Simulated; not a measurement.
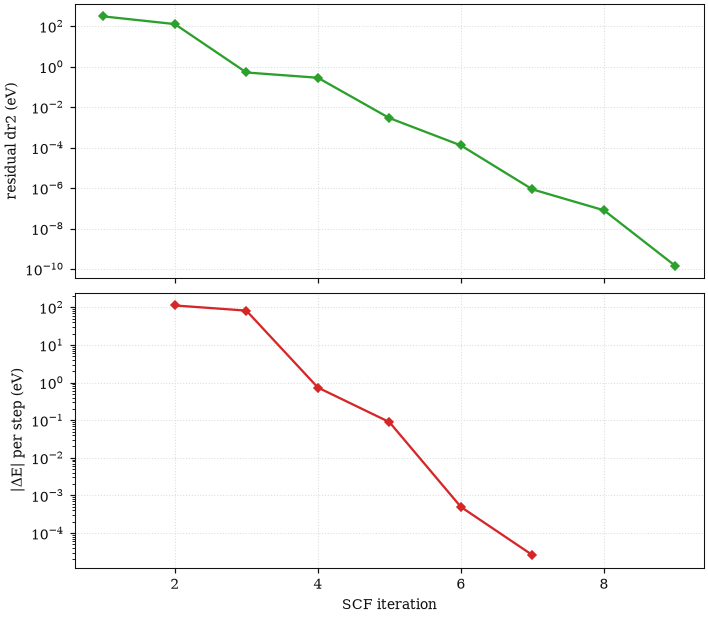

The plot shows the SCF iterations of a calculation: density residual dr2, step-to-step change of the Harris–Foulkes energy. Energy differences below 3 × 10⁻⁶ eV aren't drawn. The starting density is a sum of atomic densities corrected by a trained network.

ScPt (2 atoms in the cell), run with an electronic-structure code.

```
crystal:
  lattice:
    - [3.2700005299, 0.0, 0.0]
    - [0.0, 3.2700005299, 0.0]
    - [0.0, 0.0, 3.2700005299]
  atoms:
    - { symbol: Sc, position: [0.0, 0.0, 0.0] }
    - { symbol: Pt, position: [0.5, 0.5, 0.5] }
basis:
  ecutwfc: "80 eV"
  ecutrho_ratio: 4
kpoints:
  mp_grid: { grid: [10, 10, 10] }
hamiltonian:
  xc: r2scan
scf:
  occupations: { method: gaussian, width: 0.05 }
  max_iter: 60
output:
  forces: true
  stress: true
```

Run as:
```bash
dft run input.yaml --threads 4 --pin off --max-ram 9216MiB --backend cpu --events-out ev --progress --plain --runs-dir out
```

> How did this run end?

Converged, in 9 iterations. The residual falls at every step.

> What is the residual at the start and at the end?

It starts near 300 and ends near 10⁻¹⁰ eV.

> Is anything amiss with this input?

The input holds a fault (a cutoff far too low). The SCF closed all the same, which doesn't make the results meaningful for the real system.

Cost: the run behind this (2 atoms in its input) took 0.34 s of wall time on 4 threads of Intel Xeon 6975P-C (Granite Rapids), with a peak memory of 0.32 GiB. The host was shared, so the time is rough. The program was a development build.
